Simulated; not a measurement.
## Run report: BH$_{3}$ClOF, molecular dynamics (part 1 of 4)

BH$_{3}$ClOF, computed with RKS PBE0/def2-SVP.

It belongs to a series of runs on one base structure; here: dynamics from the highest image of the converged band. Figures and captions count atoms from 1; the log counts them from 0 in places.

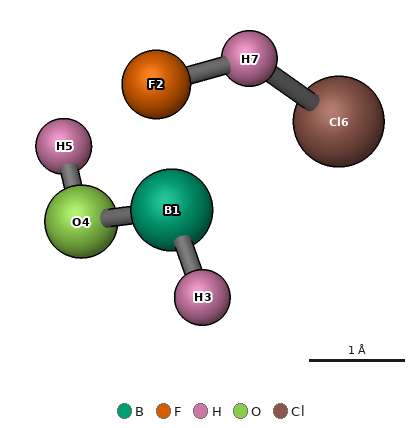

Fig. 1: The starting structure (ball-and-stick view, seen at a tilt; atoms are numbered from 1 in the order of the input). Bond lengths as drawn: B–H 1.20 Å, B–O 1.34 Å, Cl–H 1.58 Å, F–H 1.12 Å and H–O 0.96 Å.

## Input file
```yaml
crystal:
  periodic: [false, false, false]
  atoms:
    - { symbol: B, position_ang: [0.004612, 0.133589, -0.046825] }
    - { symbol: F, position_ang: [0.010866, -0.19345, 1.51358] }
    - { symbol: H, position_ang: [1.12029, 0.111109, -0.479412] }
    - { symbol: O, position_ang: [-1.016774, -0.447898, -0.696358] }
    - { symbol: H, position_ang: [-1.879185, -0.370977, -0.276502] }
    - { symbol: Cl, position_ang: [-0.398356, 2.099005, 0.585782] }
    - { symbol: H, position_ang: [-0.173853, 0.912422, 1.604835] }
basis:
  gaussian: { orbitals: def2-SVP }
hamiltonian:
  xc: pbe0
md:
  timestep: 0.5
  n_steps: 200
  ensemble: nve
  temperature: 100.0
  initial_velocities: maxwell_boltzmann
  seed: 9797
```

Run on 1 thread of Arm Neoverse V2, 24 GiB of memory available, shared host.

Launch command:
```bash
dft run input.yaml --threads 1 --pin off --max-ram 2048MiB --backend cpu --events-out ev --progress --plain --runs-dir out
```

## Output
```
Engine: dft, aarch64-unknown-linux-gnu
Functional definition: PBE0
  parameter a = 0.25
  parameter kappa = 0.804
  parameter beta = 0.06672455060314922
  exchange = (1 - a)*pbe_x(kappa = kappa, mu = beta*pi^2/3) + a*exact_x
  correlation = pbe_c(beta = beta)
786 factors; integrals over basis functions are off by at most 3.4e-4 eV
mean field evaluation 1: about -17992.0546 eV, gradient 4.5e1 eV
mean field evaluation 2: about -17987.7216 eV, gradient 6.7e1 eV
mean field evaluation 4: about -17995.5282 eV, gradient 1.6e0 eV
mean field evaluation 8: about -17995.5734 eV, gradient 9.3e-2 eV
mean field -17995.57337427 eV, -661.3251236665 hartree, gradient 3.6e-5 eV, S^2 0.000000; 0 other end points of the search recorded, 0 dependent functions left out
the calculation of the forces begins
reference -17995.57339393 eV, -661.3251243891 hartree; 21, 21 occupied and 54, 54 virtual orbitals, 786 factors
md step     0: t =     0.00 fs  T =   100.0 K  F+E_penalty+E_count = -17995.57337427 eV  E_kin = 0.064630 eV  conserved = -17995.50874427 eV  (25 SCF iters)
these checks for a lower state are left out or cut short: starts, cluster_reference, orbital_swaps, neighbouring_geometries, increment
786 factors; integrals over basis functions are off by at most 3.4e-4 eV
mean field evaluation 16: about -17995.5307 eV, gradient 5.6e-1 eV
mean field -17995.57234612 eV, -661.3250858828 hartree, gradient 6.4e-6 eV, S^2 0.000000; 0 other end points of the search recorded, 0 dependent functions left out
the calculation of the forces begins
reference -17995.57236579 eV, -661.3250866058 hartree; 21, 21 occupied and 54, 54 virtual orbitals, 786 factors
md step     1: t =     0.50 fs  T =    98.4 K  F+E_penalty+E_count = -17995.57234612 eV  E_kin = 0.063616 eV  conserved = -17995.50873028 eV  (24 SCF iters)
[... from here on the SCF iterations and repeated set-up lines of each step are left out, up to the last step ...]
md step     2: t =     1.00 fs  T =    94.0 K  F+E_penalty+E_count = -17995.56945447 eV  E_kin = 0.060756 eV  conserved = -17995.50869848 eV  (24 SCF iters)
md step     3: t =     1.50 fs  T =    87.5 K  F+E_penalty+E_count = -17995.56518503 eV  E_kin = 0.056527 eV  conserved = -17995.50865771 eV  (24 SCF iters)
md step     4: t =     2.00 fs  T =    79.8 K  F+E_penalty+E_count = -17995.56016554 eV  E_kin = 0.051546 eV  conserved = -17995.50861926 eV  (23 SCF iters)
md step     5: t =     2.50 fs  T =    71.8 K  F+E_penalty+E_count = -17995.55499099 eV  E_kin = 0.046398 eV  conserved = -17995.50859281 eV  (23 SCF iters)
md step     6: t =     3.00 fs  T =    64.2 K  F+E_penalty+E_count = -17995.55007459 eV  E_kin = 0.041492 eV  conserved = -17995.50858283 eV  (23 SCF iters)
md step     7: t =     3.50 fs  T =    57.2 K  F+E_penalty+E_count = -17995.54557797 eV  E_kin = 0.036991 eV  conserved = -17995.50858742 eV  (23 SCF iters)
md step     8: t =     4.00 fs  T =    50.8 K  F+E_penalty+E_count = -17995.54143844 eV  E_kin = 0.032838 eV  conserved = -17995.50860039 eV  (23 SCF iters)
md step     9: t =     4.50 fs  T =    44.6 K  F+E_penalty+E_count = -17995.53746769 eV  E_kin = 0.028855 eV  conserved = -17995.50861270 eV  (23 SCF iters)
md step    10: t =     5.00 fs  T =    38.5 K  F+E_penalty+E_count = -17995.53347930 eV  E_kin = 0.024861 eV  conserved = -17995.50861828 eV  (23 SCF iters)
md step    11: t =     5.50 fs  T =    32.1 K  F+E_penalty+E_count = -17995.52938720 eV  E_kin = 0.020773 eV  conserved = -17995.50861425 eV  (23 SCF iters)
md step    12: t =     6.00 fs  T =    25.8 K  F+E_penalty+E_count = -17995.52525233 eV  E_kin = 0.016651 eV  conserved = -17995.50860133 eV  (22 SCF iters)
md step    13: t =     6.50 fs  T =    19.6 K  F+E_penalty+E_count = -17995.52127340 eV  E_kin = 0.012691 eV  conserved = -17995.50858264 eV  (22 SCF iters)
md step    14: t =     7.00 fs  T =    14.2 K  F+E_penalty+E_count = -17995.51774055 eV  E_kin = 0.009179 eV  conserved = -17995.50856194 eV  (22 SCF iters)
md step    15: t =     7.50 fs  T =    10.0 K  F+E_penalty+E_count = -17995.51497752 eV  E_kin = 0.006435 eV  conserved = -17995.50854251 eV  (23 SCF iters)
md step    16: t =     8.00 fs  T =     7.4 K  F+E_penalty+E_count = -17995.51329036 eV  E_kin = 0.004764 eV  conserved = -17995.50852677 eV  (23 SCF iters)
md step    17: t =     8.50 fs  T =     6.8 K  F+E_penalty+E_count = -17995.51292833 eV  E_kin = 0.004412 eV  conserved = -17995.50851669 eV  (23 SCF iters)
md step    18: t =     9.00 fs  T =     8.6 K  F+E_penalty+E_count = -17995.51405083 eV  E_kin = 0.005536 eV  conserved = -17995.50851440 eV  (23 SCF iters)
md step    19: t =     9.50 fs  T =    12.6 K  F+E_penalty+E_count = -17995.51669284 eV  E_kin = 0.008171 eV  conserved = -17995.50852212 eV  (24 SCF iters)
md step    20: t =    10.00 fs  T =    18.9 K  F+E_penalty+E_count = -17995.52072943 eV  E_kin = 0.012189 eV  conserved = -17995.50854079 eV  (25 SCF iters)
md step    21: t =    10.50 fs  T =    26.7 K  F+E_penalty+E_count = -17995.52585759 eV  E_kin = 0.017287 eV  conserved = -17995.50857019 eV  (26 SCF iters)
md step    22: t =    11.00 fs  T =    35.6 K  F+E_penalty+E_count = -17995.53161214 eV  E_kin = 0.023007 eV  conserved = -17995.50860542 eV  (24 SCF iters)
md step    23: t =    11.50 fs  T =    44.6 K  F+E_penalty+E_count = -17995.53743946 eV  E_kin = 0.028800 eV  conserved = -17995.50863896 eV  (24 SCF iters)
md step    24: t =    12.00 fs  T =    52.8 K  F+E_penalty+E_count = -17995.54281474 eV  E_kin = 0.034152 eV  conserved = -17995.50866259 eV  (24 SCF iters)
md step    25: t =    12.50 fs  T =    59.9 K  F+E_penalty+E_count = -17995.54736947 eV  E_kin = 0.038699 eV  conserved = -17995.50867053 eV  (24 SCF iters)
md step    26: t =    13.00 fs  T =    65.5 K  F+E_penalty+E_count = -17995.55097986 eV  E_kin = 0.042318 eV  conserved = -17995.50866213 eV  (24 SCF iters)
md step    27: t =    13.50 fs  T =    69.8 K  F+E_penalty+E_count = -17995.55377564 eV  E_kin = 0.045133 eV  conserved = -17995.50864257 eV  (23 SCF iters)
md step    28: t =    14.00 fs  T =    73.4 K  F+E_penalty+E_count = -17995.55605876 eV  E_kin = 0.047438 eV  conserved = -17995.50862123 eV  (23 SCF iters)
md step    29: t =    14.50 fs  T =    76.7 K  F+E_penalty+E_count = -17995.55815816 eV  E_kin = 0.049550 eV  conserved = -17995.50860812 eV  (23 SCF iters)
md step    30: t =    15.00 fs  T =    79.9 K  F+E_penalty+E_count = -17995.56027511 eV  E_kin = 0.051665 eV  conserved = -17995.50860995 eV  (24 SCF iters)
md step    31: t =    15.50 fs  T =    83.2 K  F+E_penalty+E_count = -17995.56238014 eV  E_kin = 0.053753 eV  conserved = -17995.50862738 eV  (24 SCF iters)
md step    32: t =    16.00 fs  T =    85.9 K  F+E_penalty+E_count = -17995.56420366 eV  E_kin = 0.055549 eV  conserved = -17995.50865471 eV  (24 SCF iters)
md step    33: t =    16.50 fs  T =    87.6 K  F+E_penalty+E_count = -17995.56532372 eV  E_kin = 0.056641 eV  conserved = -17995.50868230 eV  (23 SCF iters)
md step    34: t =    17.00 fs  T =    87.6 K  F+E_penalty+E_count = -17995.56531478 eV  E_kin = 0.056614 eV  conserved = -17995.50870048 eV  (23 SCF iters)
md step    35: t =    17.50 fs  T =    85.4 K  F+E_penalty+E_count = -17995.56389668 eV  E_kin = 0.055193 eV  conserved = -17995.50870322 eV  (23 SCF iters)
md step    36: t =    18.00 fs  T =    81.0 K  F+E_penalty+E_count = -17995.56102809 eV  E_kin = 0.052338 eV  conserved = -17995.50869012 eV  (23 SCF iters)
md step    37: t =    18.50 fs  T =    74.7 K  F+E_penalty+E_count = -17995.55691558 eV  E_kin = 0.048250 eV  conserved = -17995.50866542 eV  (23 SCF iters)
md step    38: t =    19.00 fs  T =    67.0 K  F+E_penalty+E_count = -17995.55194953 eV  E_kin = 0.043314 eV  conserved = -17995.50863557 eV  (23 SCF iters)
md step    39: t =    19.50 fs  T =    58.8 K  F+E_penalty+E_count = -17995.54660368 eV  E_kin = 0.037997 eV  conserved = -17995.50860670 eV  (23 SCF iters)
md step    40: t =    20.00 fs  T =    50.7 K  F+E_penalty+E_count = -17995.54133972 eV  E_kin = 0.032757 eV  conserved = -17995.50858288 eV  (24 SCF iters)
md step    41: t =    20.50 fs  T =    43.3 K  F+E_penalty+E_count = -17995.53654209 eV  E_kin = 0.027976 eV  conserved = -17995.50856596 eV  (23 SCF iters)
md step    42: t =    21.00 fs  T =    37.0 K  F+E_penalty+E_count = -17995.53248554 eV  E_kin = 0.023929 eV  conserved = -17995.50855664 eV  (23 SCF iters)
md step    43: t =    21.50 fs  T =    32.1 K  F+E_penalty+E_count = -17995.52932243 eV  E_kin = 0.020767 eV  conserved = -17995.50855520 eV  (23 SCF iters)
md step    44: t =    22.00 fs  T =    28.7 K  F+E_penalty+E_count = -17995.52707839 eV  E_kin = 0.018517 eV  conserved = -17995.50856154 eV  (26 SCF iters)
md step    45: t =    22.50 fs  T =    26.4 K  F+E_penalty+E_count = -17995.52565507 eV  E_kin = 0.017080 eV  conserved = -17995.50857458 eV  (24 SCF iters)
md step    46: t =    23.00 fs  T =    25.2 K  F+E_penalty+E_count = -17995.52484905 eV  E_kin = 0.016258 eV  conserved = -17995.50859152 eV  (23 SCF iters)
md step    47: t =    23.50 fs  T =    24.4 K  F+E_penalty+E_count = -17995.52439790 eV  E_kin = 0.015790 eV  conserved = -17995.50860760 eV  (24 SCF iters)
md step    48: t =    24.00 fs  T =    23.9 K  F+E_penalty+E_count = -17995.52405555 eV  E_kin = 0.015439 eV  conserved = -17995.50861699 eV  (24 SCF iters)
md step    49: t =    24.50 fs  T =    23.3 K  F+E_penalty+E_count = -17995.52368323 eV  E_kin = 0.015069 eV  conserved = -17995.50861464 eV  (24 SCF iters)
md step    50: t =    25.00 fs  T =    22.8 K  F+E_penalty+E_count = -17995.52332661 eV  E_kin = 0.014728 eV  conserved = -17995.50859866 eV  (24 SCF iters)
md step    51: t =    25.50 fs  T =    22.7 K  F+E_penalty+E_count = -17995.52324281 eV  E_kin = 0.014671 eV  conserved = -17995.50857211 eV  (24 SCF iters)
md step    52: t =    26.00 fs  T =    23.7 K  F+E_penalty+E_count = -17995.52385031 eV  E_kin = 0.015307 eV  conserved = -17995.50854312 eV  (23 SCF iters)
md step    53: t =    26.50 fs  T =    26.4 K  F+E_penalty+E_count = -17995.52560133 eV  E_kin = 0.017079 eV  conserved = -17995.50852265 eV  (23 SCF iters)
md step    54: t =    27.00 fs  T =    31.4 K  F+E_penalty+E_count = -17995.52881198 eV  E_kin = 0.020292 eV  conserved = -17995.50852042 eV  (22 SCF iters)
md step    55: t =    27.50 fs  T =    38.6 K  F+E_penalty+E_count = -17995.53351324 eV  E_kin = 0.024973 eV  conserved = -17995.50854060 eV  (24 SCF iters)
md step    56: t =    28.00 fs  T =    47.7 K  F+E_penalty+E_count = -17995.53938725 eV  E_kin = 0.030808 eV  conserved = -17995.50857967 eV  (23 SCF iters)
md step    57: t =    28.50 fs  T =    57.6 K  F+E_penalty+E_count = -17995.54582274 eV  E_kin = 0.037195 eV  conserved = -17995.50862742 eV  (23 SCF iters)
md step    58: t =    29.00 fs  T =    67.2 K  F+E_penalty+E_count = -17995.55207318 eV  E_kin = 0.043402 eV  conserved = -17995.50867088 eV  (23 SCF iters)
md step    59: t =    29.50 fs  T =    75.4 K  F+E_penalty+E_count = -17995.55745819 eV  E_kin = 0.048759 eV  conserved = -17995.50869911 eV  (23 SCF iters)
md step    60: t =    30.00 fs  T =    81.7 K  F+E_penalty+E_count = -17995.56153445 eV  E_kin = 0.052828 eV  conserved = -17995.50870674 eV  (23 SCF iters)
md step    61: t =    30.50 fs  T =    85.9 K  F+E_penalty+E_count = -17995.56418131 eV  E_kin = 0.055486 eV  conserved = -17995.50869490 eV  (23 SCF iters)
md step    62: t =    31.00 fs  T =    88.1 K  F+E_penalty+E_count = -17995.56558509 eV  E_kin = 0.056915 eV  conserved = -17995.50866980 eV  (23 SCF iters)
md step    63: t =    31.50 fs  T =    89.0 K  F+E_penalty+E_count = -17995.56614309 eV  E_kin = 0.057503 eV  conserved = -17995.50863992 eV  (23 SCF iters)
md step    64: t =    32.00 fs  T =    89.3 K  F+E_penalty+E_count = -17995.56633006 eV  E_kin = 0.057717 eV  conserved = -17995.50861331 eV  (23 SCF iters)
md step    65: t =    32.50 fs  T =    89.7 K  F+E_penalty+E_count = -17995.56657127 eV  E_kin = 0.057976 eV  conserved = -17995.50859530 eV  (23 SCF iters)
md step    66: t =    33.00 fs  T =    90.6 K  F+E_penalty+E_count = -17995.56715508 eV  E_kin = 0.058567 eV  conserved = -17995.50858811 eV  (23 SCF iters)
md step    67: t =    33.50 fs  T =    92.2 K  F+E_penalty+E_count = -17995.56819661 eV  E_kin = 0.059606 eV  conserved = -17995.50859104 eV  (26 SCF iters)
md step    68: t =    34.00 fs  T =    94.5 K  F+E_penalty+E_count = -17995.56964791 eV  E_kin = 0.061046 eV  conserved = -17995.50860153 eV  (23 SCF iters)
md step    69: t =    34.50 fs  T =    97.0 K  F+E_penalty+E_count = -17995.57133814 eV  E_kin = 0.062722 eV  conserved = -17995.50861645 eV  (23 SCF iters)
md step    70: t =    35.00 fs  T =    99.6 K  F+E_penalty+E_count = -17995.57302547 eV  E_kin = 0.064393 eV  conserved = -17995.50863256 eV  (24 SCF iters)
md step    71: t =    35.50 fs  T =   101.8 K  F+E_penalty+E_count = -17995.57445113 eV  E_kin = 0.065805 eV  conserved = -17995.50864652 eV  (24 SCF iters)
md step    72: t =    36.00 fs  T =   103.3 K  F+E_penalty+E_count = -17995.57539525 eV  E_kin = 0.066741 eV  conserved = -17995.50865450 eV  (24 SCF iters)
md step    73: t =    36.50 fs  T =   103.8 K  F+E_penalty+E_count = -17995.57573853 eV  E_kin = 0.067086 eV  conserved = -17995.50865223 eV  (24 SCF iters)
md step    74: t =    37.00 fs  T =   103.5 K  F+E_penalty+E_count = -17995.57552690 eV  E_kin = 0.066890 eV  conserved = -17995.50863688 eV  (25 SCF iters)
md step    75: t =    37.50 fs  T =   102.8 K  F+E_penalty+E_count = -17995.57501655 eV  E_kin = 0.066408 eV  conserved = -17995.50860826 eV  (24 SCF iters)
md step    76: t =    38.00 fs  T =   102.3 K  F+E_penalty+E_count = -17995.57467138 eV  E_kin = 0.066100 eV  conserved = -17995.50857098 eV  (23 SCF iters)
md step    77: t =    38.50 fs  T =   103.0 K  F+E_penalty+E_count = -17995.57508722 eV  E_kin = 0.066553 eV  conserved = -17995.50853407 eV  (24 SCF iters)
md step    78: t =    39.00 fs  T =   105.7 K  F+E_penalty+E_count = -17995.57684940 eV  E_kin = 0.068341 eV  conserved = -17995.50850838 eV  (24 SCF iters)
md step    79: t =    39.50 fs  T =   111.2 K  F+E_penalty+E_count = -17995.58036445 eV  E_kin = 0.071862 eV  conserved = -17995.50850240 eV  (24 SCF iters)
md step    80: t =    40.00 fs  T =   119.5 K  F+E_penalty+E_count = -17995.58572894 eV  E_kin = 0.077210 eV  conserved = -17995.50851867 eV  (31 SCF iters)
md step    81: t =    40.50 fs  T =   130.2 K  F+E_penalty+E_count = -17995.59268990 eV  E_kin = 0.084137 eV  conserved = -17995.50855244 eV  (31 SCF iters)
md step    82: t =    41.00 fs  T =   142.5 K  F+E_penalty+E_count = -17995.60071725 eV  E_kin = 0.092124 eV  conserved = -17995.50859347 eV  (31 SCF iters)
md step    83: t =    41.50 fs  T =   155.6 K  F+E_penalty+E_count = -17995.60916399 eV  E_kin = 0.100534 eV  conserved = -17995.50862950 eV  (31 SCF iters)
md step    84: t =    42.00 fs  T =   168.4 K  F+E_penalty+E_count = -17995.61745865 eV  E_kin = 0.108808 eV  conserved = -17995.50865043 eV  (31 SCF iters)
md step    85: t =    42.50 fs  T =   180.4 K  F+E_penalty+E_count = -17995.62526480 eV  E_kin = 0.116613 eV  conserved = -17995.50865150 eV  (31 SCF iters)
md step    86: t =    43.00 fs  T =   191.7 K  F+E_penalty+E_count = -17995.63255764 eV  E_kin = 0.123923 eV  conserved = -17995.50863457 eV  (31 SCF iters)
md step    87: t =    43.50 fs  T =   202.7 K  F+E_penalty+E_count = -17995.63959809 eV  E_kin = 0.130991 eV  conserved = -17995.50860684 eV  (27 SCF iters)
md step    88: t =    44.00 fs  T =   213.9 K  F+E_penalty+E_count = -17995.64682135 eV  E_kin = 0.138243 eV  conserved = -17995.50857807 eV  (31 SCF iters)
md step    89: t =    44.50 fs  T =   226.1 K  F+E_penalty+E_count = -17995.65468400 eV  E_kin = 0.146127 eV  conserved = -17995.50855712 eV  (32 SCF iters)
md step    90: t =    45.00 fs  T =   239.8 K  F+E_penalty+E_count = -17995.66352410 eV  E_kin = 0.154975 eV  conserved = -17995.50854923 eV  (31 SCF iters)
md step    91: t =    45.50 fs  T =   255.2 K  F+E_penalty+E_count = -17995.67347671 eV  E_kin = 0.164922 eV  conserved = -17995.50855508 eV  (31 SCF iters)
md step    92: t =    46.00 fs  T =   272.1 K  F+E_penalty+E_count = -17995.68445907 eV  E_kin = 0.175887 eV  conserved = -17995.50857218 eV  (31 SCF iters)
md step    93: t =    46.50 fs  T =   290.3 K  F+E_penalty+E_count = -17995.69620988 eV  E_kin = 0.187614 eV  conserved = -17995.50859623 eV  (31 SCF iters)
md step    94: t =    47.00 fs  T =   309.0 K  F+E_penalty+E_count = -17995.70835580 eV  E_kin = 0.199733 eV  conserved = -17995.50862315 eV  (31 SCF iters)
md step    95: t =    47.50 fs  T =   327.8 K  F+E_penalty+E_count = -17995.72047842 eV  E_kin = 0.211829 eV  conserved = -17995.50864900 eV  (31 SCF iters)
md step    96: t =    48.00 fs  T =   345.8 K  F+E_penalty+E_count = -17995.73217460 eV  E_kin = 0.223504 eV  conserved = -17995.50867063 eV  (31 SCF iters)
md step    97: t =    48.50 fs  T =   362.7 K  F+E_penalty+E_count = -17995.74310904 eV  E_kin = 0.234424 eV  conserved = -17995.50868468 eV  (31 SCF iters)
md step    98: t =    49.00 fs  T =   378.1 K  F+E_penalty+E_count = -17995.75306579 eV  E_kin = 0.244377 eV  conserved = -17995.50868853 eV  (31 SCF iters)
md step    99: t =    49.50 fs  T =   391.9 K  F+E_penalty+E_count = -17995.76199140 eV  E_kin = 0.253311 eV  conserved = -17995.50868035 eV  (31 SCF iters)
md step   100: t =    50.00 fs  T =   404.4 K  F+E_penalty+E_count = -17995.77001809 eV  E_kin = 0.261356 eV  conserved = -17995.50866165 eV  (31 SCF iters)
md step   101: t =    50.50 fs  T =   415.9 K  F+E_penalty+E_count = -17995.77744294 eV  E_kin = 0.268806 eV  conserved = -17995.50863690 eV  (30 SCF iters)
md step   102: t =    51.00 fs  T =   427.1 K  F+E_penalty+E_count = -17995.78465635 eV  E_kin = 0.276043 eV  conserved = -17995.50861362 eV  (30 SCF iters)
md step   103: t =    51.50 fs  T =   438.5 K  F+E_penalty+E_count = -17995.79202609 eV  E_kin = 0.283426 eV  conserved = -17995.50860011 eV  (30 SCF iters)
md step   104: t =    52.00 fs  T =   450.5 K  F+E_penalty+E_count = -17995.79976990 eV  E_kin = 0.291168 eV  conserved = -17995.50860234 eV  (30 SCF iters)
md step   105: t =    52.50 fs  T =   463.0 K  F+E_penalty+E_count = -17995.80786323 eV  E_kin = 0.299242 eV  conserved = -17995.50862164 eV  (26 SCF iters)
md step   106: t =    53.00 fs  T =   475.6 K  F+E_penalty+E_count = -17995.81602134 eV  E_kin = 0.307368 eV  conserved = -17995.50865319 eV  (30 SCF iters)
md step   107: t =    53.50 fs  T =   487.5 K  F+E_penalty+E_count = -17995.82377266 eV  E_kin = 0.315085 eV  conserved = -17995.50868757 eV  (30 SCF iters)
md step   108: t =    54.00 fs  T =   498.0 K  F+E_penalty+E_count = -17995.83060291 eV  E_kin = 0.321889 eV  conserved = -17995.50871420 eV  (30 SCF iters)
```

Cost: the PBE0/def2-SVP dynamics run behind this (7 atoms in its input) took 7.2 min of wall time on one thread of Arm Neoverse V2. The machine was shared with other jobs. The program was a development build.
